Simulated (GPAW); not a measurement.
# Charge redistribution in FeI₂

FeI₂ in the trigonal space group P3̄m1, with a = 4.051 Å and c = 7.601 Å. The map shows the electron density less that of free, spherical, neutral atoms set at the same places, in a plane through an I atom and its nearest Fe neighbour. It comes from a PBE density from GPAW (a 450 eV cutoff and 5 × 5 × 3 k-points). The cell and the atoms were relaxed with PBE first. The run is spin-polarised and started ferromagnetic. Red marks more electrons than in the free atoms, blue fewer; grey discs hide the 0.65 Å about each nucleus in or near the plane.

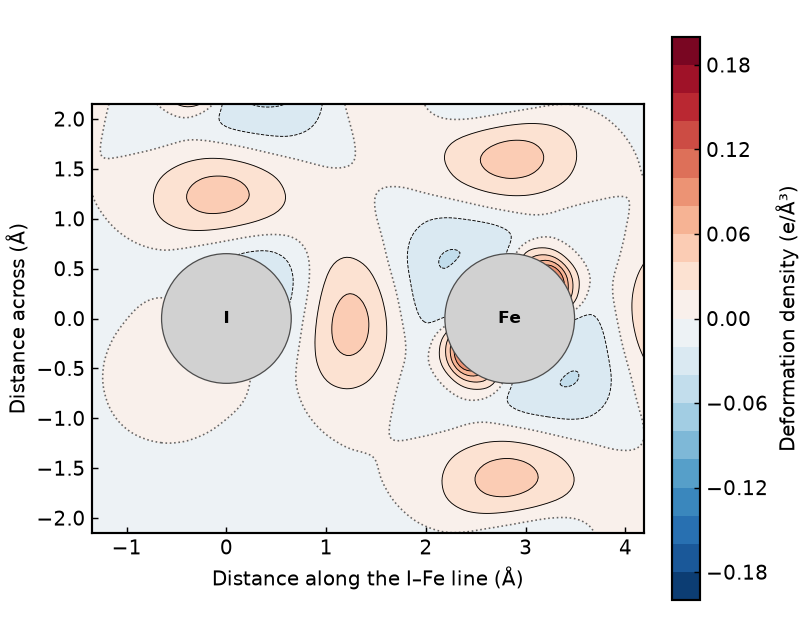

I and Fe are 2.84 Å apart, and the deformation density between them is highest about halfway, at 0.052 e/Å³. Summed over the region nearest to each atom, the charges are I −0.03 e and Fe +0.06 e (positive: electrons lost). Charges counted in this way are much smaller than oxidation numbers.

Values given without a source come from calculations.

The run (GPAW, SCF and density, PBE, spin-polarised, FeI2, 3 atoms, k-mesh 5×5×3, cutoff 450 eV) took 54 s on 1 thread of Intel Xeon at 2.80GHz (Skylake/Cascade Lake), shared host.
